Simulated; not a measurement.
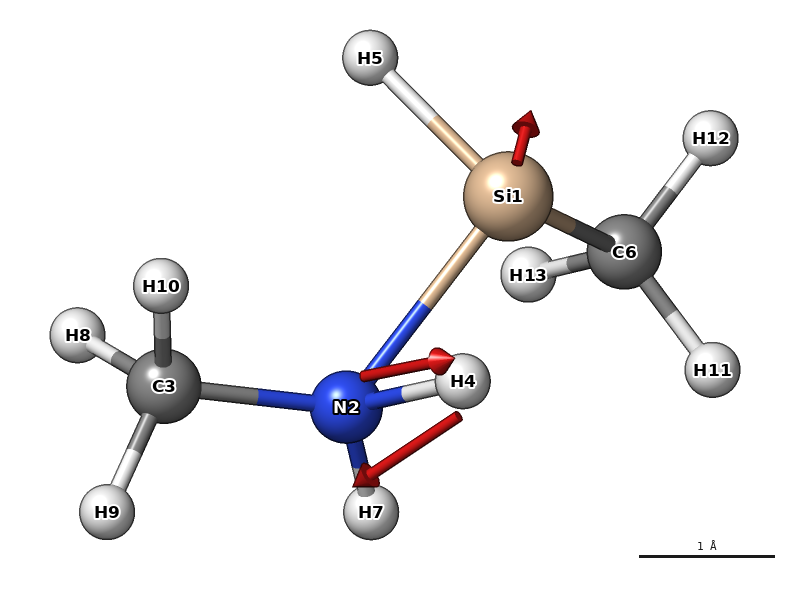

Arrows show the forces on the atoms, 0.5 Å of arrow for 1 eV/Å; forces under a tenth of the largest aren't drawn. Level of theory: PBE0-D4/def2-SVP.

**Which bond do the forces act along most?**

N2–H4, now 1.249 Å: the forces pull its atoms together, so a first step downhill shortens it.

List the force components in the frame of the picture (x right, y up, z towards the viewer), in eV/Å.

```tsv
atom	Fx	Fy	Fz
Si1	0.21	0.80	−0.53
N2	1.37	0.27	1.44
C3	−0.02	0.00	−0.01
H4	−1.59	−1.06	−0.95
H5	0.00	−0.01	0.02
C6	0.02	−0.03	0.00
H7	0.02	0.01	0.03
H8	0.00	0.00	0.01
H9	0.00	0.01	0.00
H10	0.01	−0.01	0.00
H11	−0.01	0.02	0.00
H12	0.00	0.00	−0.01
H13	0.00	0.00	0.00
```

The PBE0-D4/def2-SVP run behind this (13 atoms in its input) took 63 s (wall time) on 4 threads of Arm Neoverse V2. The host was shared with other jobs. The program was a development build.
